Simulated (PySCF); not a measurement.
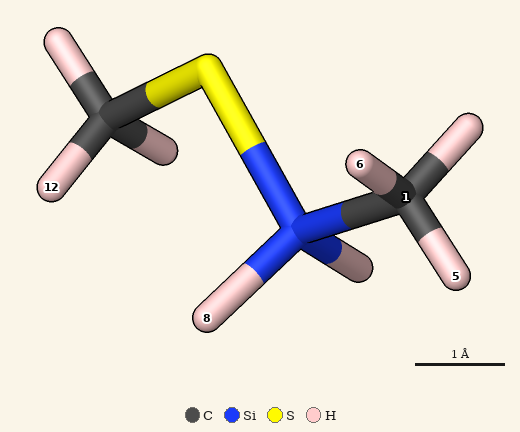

Figure 1. The input geometry (stick view, seen at a tilt; atoms are numbered from 1 in the order of the input).

## Geometry relaxation of C2H8SSi

- system: C2H8SSi
- method: PBE0-D3(BJ)/def2-SVP geometry optimisation, gas phase (PySCF 2.14.0)

It belongs to a series of runs on one base structure; here: H on Si replaced by SCH3.

Input:
```
{"job": {"xc": "PBE0", "basis": "def2-SVP", "d3": "d3bj", "grid": 1, "shake": 0.01, "kind": "geom"}, "charge": 0, "multiplicity": 1}
C     -2.250680     0.147400    -0.153510
Si    -0.545250    -0.563120    -0.318410
S      0.773420     0.806910     0.659850
C      2.404530    -0.055500     0.407090
H     -3.004540    -0.479920    -0.642870
H     -2.333740     1.154740    -0.630320
H     -2.544370     0.290840     0.884000
H     -0.083420    -0.669950    -1.712400
H     -0.410080    -1.850100     0.369600
H      2.330970    -1.036450     0.893660
H      3.134420     0.546060     0.880690
H      2.568440    -0.157250    -0.646420
```

The first line tells a small driver script what to run in PySCF; the rest is the geometry in Å.

Hardware: 1 CPU thread, shared host.

Command:
```bash
OMP_NUM_THREADS=1 python <driver script> task.json out
```

Log:
```
step   0  E = -768.10553276  max force = 0.044557
step   1  E = -768.10983578  max force = 0.005992
step   2  E = -768.11026283  max force = 0.001345
step   3  E = -768.11031246  max force = 0.000461
step   4  E = -768.11034417  max force = 0.000597
step   5  E = -768.11037065  max force = 0.000885
step   6  E = -768.11039256  max force = 0.000704
step   7  E = -768.11041032  max force = 0.000423
step   8  E = -768.11042159  max force = 0.000320
optimisation converged
```

Trajectory as extended XYZ (Å, eV, eV/Å), 9 frames, from step=0 to step=8:
```
12
Properties=species:S:1:pos:R:3:forces:R:3 step=0 energy=-20901.21616
C    -2.2507    0.1474   -0.1535   -0.3837   0.7911  -0.6809
Si   -0.5453   -0.5631   -0.3184    0.3379   0.6539   0.3444
S     0.7734    0.8069    0.6599    0.5615   0.1422   0.1311
C     2.4045   -0.0555    0.4071   -2.2912  -0.5597   0.3895
H    -3.0045   -0.4799   -0.6429   -0.0998  -0.2030  -0.0253
H    -2.3337    1.1547   -0.6303    0.2274  -0.4741   0.1334
H    -2.5444    0.2908    0.8840   -0.0258  -0.1174   0.4803
H    -0.0834   -0.6700   -1.7124   -0.0417  -0.2235  -0.4833
H    -0.4101   -1.8501    0.3696   -0.0609  -0.6446   0.0937
H     2.3310   -1.0365    0.8937    0.2596  -0.0644  -0.0370
H     3.1344    0.5461    0.8807    1.1001   0.8093   0.5678
H     2.5684   -0.1573   -0.6464    0.4166  -0.1100  -0.9137
12
Properties=species:S:1:pos:R:3:forces:R:3 step=1 energy=-20901.33325
C    -2.1639    0.1902   -0.1186    0.0357   0.1012   0.1823
Si   -0.3941   -0.4178   -0.1468   -0.1926  -0.1544  -0.1564
S     0.8491    1.0298    0.8293   -0.0454  -0.0302  -0.0968
C     2.4714    0.3001    0.4443    0.2925   0.3081   0.0200
H    -2.8419   -0.5823   -0.4999   -0.0580  -0.1692  -0.0373
H    -2.2816    1.0751   -0.7581    0.0249   0.1141   0.0277
H    -2.4781    0.4439    0.9071   -0.0069   0.0190  -0.0703
H     0.0315   -0.6239   -1.5695    0.1153   0.0728   0.0217
H    -0.2870   -1.7614    0.5097    0.0440   0.0492   0.0729
H     2.5694   -0.7011    0.8755    0.0229  -0.1618   0.0706
H     3.2341    0.9564    0.9085   -0.2036  -0.1932  -0.1706
H     2.6513    0.2522   -0.6434   -0.0287   0.0446   0.1362
12
Properties=species:S:1:pos:R:3:forces:R:3 step=2 energy=-20901.34487
C    -2.1716    0.1916   -0.1141   -0.0111  -0.0014  -0.0105
Si   -0.4037   -0.4238   -0.1675   -0.0421  -0.0692  -0.0611
S     0.8413    1.0281    0.7981    0.0400   0.0204  -0.0156
C     2.4748    0.2976    0.4496    0.0309   0.0148   0.0442
H    -2.8532   -0.5859   -0.4937    0.0093   0.0016   0.0002
H    -2.2905    1.0875   -0.7421    0.0112   0.0089   0.0286
H    -2.4767    0.4417    0.9133    0.0108  -0.0063  -0.0006
H     0.0498   -0.6155   -1.5836    0.0075   0.0198   0.0114
H    -0.2751   -1.7561    0.5068   -0.0023   0.0175   0.0229
H     2.5736   -0.7020    0.8979   -0.0100   0.0069  -0.0061
H     3.2258    0.9590    0.9051   -0.0348  -0.0148  -0.0179
H     2.6658    0.2390   -0.6317   -0.0095   0.0017   0.0045
12
Properties=species:S:1:pos:R:3:forces:R:3 step=3 energy=-20901.34622
C    -2.1711    0.1908   -0.1124   -0.0121  -0.0127  -0.0226
Si   -0.4051   -0.4259   -0.1816    0.0077  -0.0149  -0.0110
S     0.8396    1.0333    0.7772    0.0013   0.0205  -0.0005
C     2.4740    0.2964    0.4546   -0.0149  -0.0237   0.0155
H    -2.8563   -0.5840   -0.4913    0.0020   0.0186  -0.0039
H    -2.2921    1.0933   -0.7301    0.0008   0.0039   0.0113
H    -2.4655    0.4339    0.9195    0.0080  -0.0119   0.0107
H     0.0492   -0.6127   -1.5973   -0.0108  -0.0033  -0.0002
H    -0.2709   -1.7534    0.5002   -0.0003   0.0051   0.0081
H     2.5663   -0.6973    0.9171   -0.0013   0.0099  -0.0063
H     3.2195    0.9635    0.9062    0.0139   0.0139   0.0085
H     2.6728    0.2235   -0.6239    0.0056  -0.0056  -0.0095
12
Properties=species:S:1:pos:R:3:forces:R:3 step=4 energy=-20901.34708
C    -2.1712    0.1897   -0.1114   -0.0035  -0.0083  -0.0121
Si   -0.4059   -0.4261   -0.1983    0.0307   0.0256   0.0173
S     0.8382    1.0423    0.7513   -0.0107   0.0037  -0.0009
C     2.4739    0.2948    0.4619   -0.0300  -0.0250  -0.0047
H    -2.8615   -0.5796   -0.4913   -0.0026   0.0172  -0.0095
H    -2.2964    1.1007   -0.7153   -0.0033   0.0015   0.0017
H    -2.4521    0.4208    0.9270    0.0000  -0.0121   0.0090
H     0.0414   -0.6115   -1.6159   -0.0167  -0.0184  -0.0059
H    -0.2643   -1.7490    0.4903    0.0050  -0.0018  -0.0013
H     2.5574   -0.6901    0.9437    0.0012   0.0039   0.0002
H     3.2156    0.9688    0.9089    0.0230   0.0179   0.0141
H     2.6852    0.2006   -0.6127    0.0069  -0.0040  -0.0080
12
Properties=species:S:1:pos:R:3:forces:R:3 step=5 energy=-20901.34780
C    -2.1707    0.1889   -0.1107    0.0057  -0.0027   0.0067
Si   -0.4050   -0.4235   -0.2161    0.0260   0.0455   0.0260
S     0.8380    1.0546    0.7217   -0.0160  -0.0094  -0.0051
C     2.4729    0.2922    0.4707   -0.0182  -0.0132  -0.0119
H    -2.8660   -0.5730   -0.4953   -0.0033   0.0077  -0.0136
H    -2.3011    1.1101   -0.6976   -0.0023   0.0020  -0.0034
H    -2.4392    0.4034    0.9348   -0.0086  -0.0088   0.0016
H     0.0288   -0.6122   -1.6372   -0.0136  -0.0225  -0.0066
H    -0.2527   -1.7420    0.4785    0.0089  -0.0046  -0.0044
H     2.5441   -0.6818    0.9758    0.0023  -0.0003   0.0036
H     3.2124    0.9728    0.9121    0.0147   0.0071   0.0082
H     2.6987    0.1719   -0.5986    0.0043  -0.0007  -0.0010
12
Properties=species:S:1:pos:R:3:forces:R:3 step=6 energy=-20901.34840
C    -2.1703    0.1890   -0.1105    0.0098   0.0016   0.0205
Si   -0.4033   -0.4184   -0.2295    0.0068   0.0362   0.0175
S     0.8394    1.0671    0.6962   -0.0088  -0.0121  -0.0074
C     2.4717    0.2887    0.4787   -0.0004   0.0007  -0.0100
H    -2.8676   -0.5659   -0.5046    0.0003  -0.0015  -0.0142
H    -2.3043    1.1197   -0.6814    0.0011   0.0027  -0.0033
H    -2.4333    0.3858    0.9400   -0.0128  -0.0041  -0.0058
H     0.0152   -0.6146   -1.6542   -0.0062  -0.0156  -0.0037
H    -0.2390   -1.7331    0.4697    0.0081  -0.0028  -0.0019
H     2.5302   -0.6751    1.0043    0.0009  -0.0038   0.0041
H     3.2115    0.9733    0.9149    0.0012  -0.0032   0.0009
H     2.7099    0.1450   -0.5852   -0.0001   0.0020   0.0033
12
Properties=species:S:1:pos:R:3:forces:R:3 step=7 energy=-20901.34888
C    -2.1701    0.1901   -0.1110    0.0073   0.0040   0.0218
Si   -0.4016   -0.4123   -0.2354   -0.0112   0.0085   0.0025
S     0.8425    1.0773    0.6792    0.0024  -0.0049  -0.0061
C     2.4709    0.2849    0.4841    0.0126   0.0085  -0.0037
H    -2.8653   -0.5593   -0.5192    0.0038  -0.0064  -0.0111
H    -2.3045    1.1284   -0.6694    0.0038   0.0034  -0.0006
H    -2.4371    0.3710    0.9414   -0.0110  -0.0007  -0.0081
H     0.0045   -0.6179   -1.6627    0.0016  -0.0037  -0.0002
H    -0.2271   -1.7240    0.4671    0.0032   0.0014   0.0031
H     2.5186   -0.6721    1.0232   -0.0008  -0.0040   0.0017
H     3.2128    0.9699    0.9169   -0.0087  -0.0086  -0.0038
H     2.7167    0.1253   -0.5758   -0.0030   0.0027   0.0044
12
Properties=species:S:1:pos:R:3:forces:R:3 step=8 energy=-20901.34919
C    -2.1703    0.1920   -0.1124    0.0015   0.0046   0.0109
Si   -0.4008   -0.4075   -0.2337   -0.0164  -0.0153  -0.0078
S     0.8460    1.0832    0.6731    0.0092   0.0041  -0.0026
C     2.4709    0.2815    0.4860    0.0131   0.0084   0.0009
H    -2.8602   -0.5539   -0.5362    0.0045  -0.0051  -0.0054
H    -2.3014    1.1356   -0.6631    0.0040   0.0025   0.0026
H    -2.4484    0.3616    0.9388   -0.0049   0.0000  -0.0055
H    -0.0001   -0.6211   -1.6616    0.0055   0.0047   0.0022
H    -0.2215   -1.7170    0.4721   -0.0024   0.0043   0.0065
H     2.5118   -0.6735    1.0293   -0.0014  -0.0023  -0.0007
H     3.2153    0.9641    0.9183   -0.0097  -0.0073  -0.0037
H     2.7190    0.1163   -0.5725   -0.0030   0.0014   0.0026
```

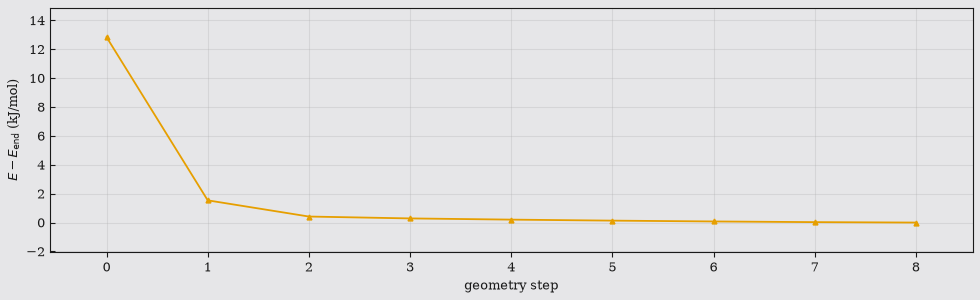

Figure 2. Progress of the relaxation, step by step (steps are counted from 0).

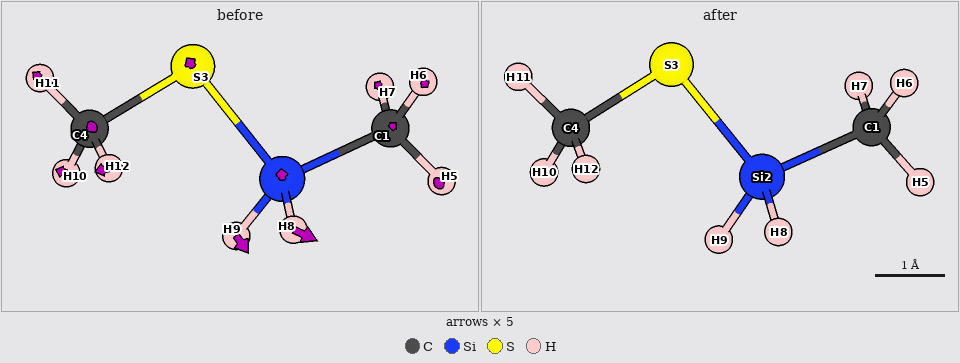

Figure 3. Before (left) and after (right) the relaxation, at one scale (ball-and-stick view, seen at a tilt). The pink arrows give the displacements, magnified 5 times. H8 moves most after the best rigid fit: 0.080 Å. Largest moves by element: H 0.080 Å, C 0.038 Å, S 0.037 Å, Si 0.036 Å. Distances before and after: C4–H11 1.058 → 1.099 Å, S3–C4 1.862 → 1.822 Å, C4–H12 1.071 → 1.100 Å, Si2–H8 1.472 → 1.498 Å. Among the angles that change: H11–C4–H12 112.9° → 108.6°, S3–C4–H10 107.2° → 111.4°, S3–Si2–H8 106.6° → 110.3°. After 8 geometry steps the energy has fallen by 12.8 kJ/mol. Largest force component: 2.3 eV/Å at the start, 0.016 eV/Å at the end. (Atoms are counted from 1 in the order of the input.)

Results in brief:

```csv
quantity,value
outcome,converged
total energy,−768.110422 hartree
dipole moment,0.92 D
point group,C1
wall time,53 s
peak memory,0.42 GiB
```

Hardware used: one thread of Arm Neoverse N1. The machine was shared with other jobs.
